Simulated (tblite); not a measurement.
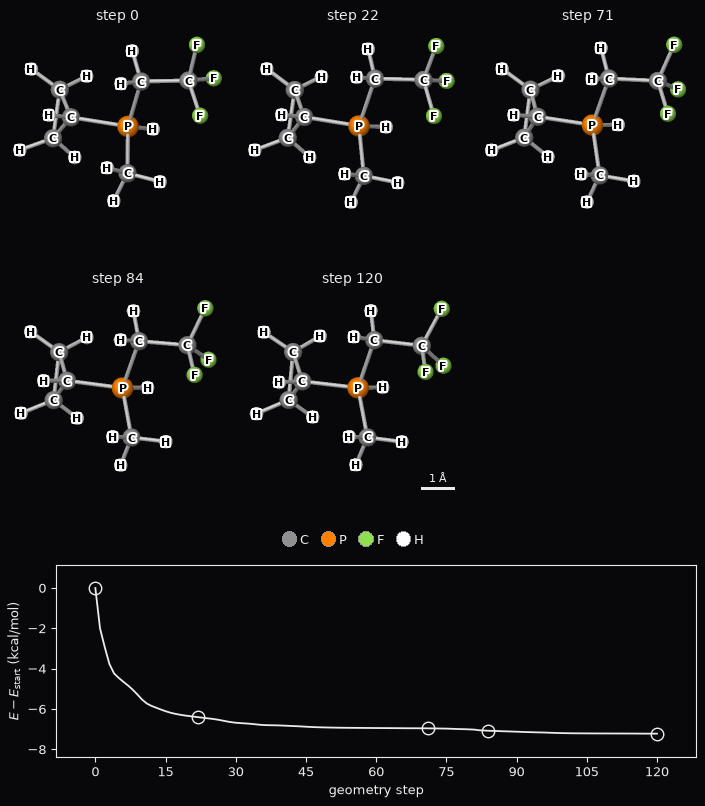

Frames of a relaxation of C$_{6}$H$_{11}$F$_{3}$P (charge +1), marked on the history of the run. A ball-and-stick model, seen from a free direction.

Method: tblite 0.8.0, GFN2-xTB geometry optimisation, gas phase. 

What happens along the run?

Answer. The largest move after the best rigid fit is that of an F atom, 0.78 Å. By element the largest moves are F 0.78 Å, H 0.31 Å, P 0.20 Å, C 0.16 Å. Some distances before and after: C–F 1.357 → 1.318 Å, H–P 1.407 → 1.378 Å, C–C 1.499 → 1.525 Å, C–P 1.812 → 1.790 Å. Bond angles that change, for instance: C–P–C 103.6° → 112.6°, C–P–H 115.4° → 106.6°, C–P–C 104.6° → 111.4°. The energy falls by 7.22 kcal/mol in 120 geometry steps. The run took 0.8 s on 1 thread of Intel(R) Xeon(R) 6975P-C (shared host). From step 0 to 22: an H atom moves most (0.25 Å), energy −6.40 kcal/mol. From step 22 to 71: an F atom moves most (0.29 Å), energy −0.55 kcal/mol. From step 71 to 84: an F atom moves most (0.25 Å), energy −0.12 kcal/mol. From step 84 to 120: an F atom moves most (0.23 Å), energy −0.15 kcal/mol.
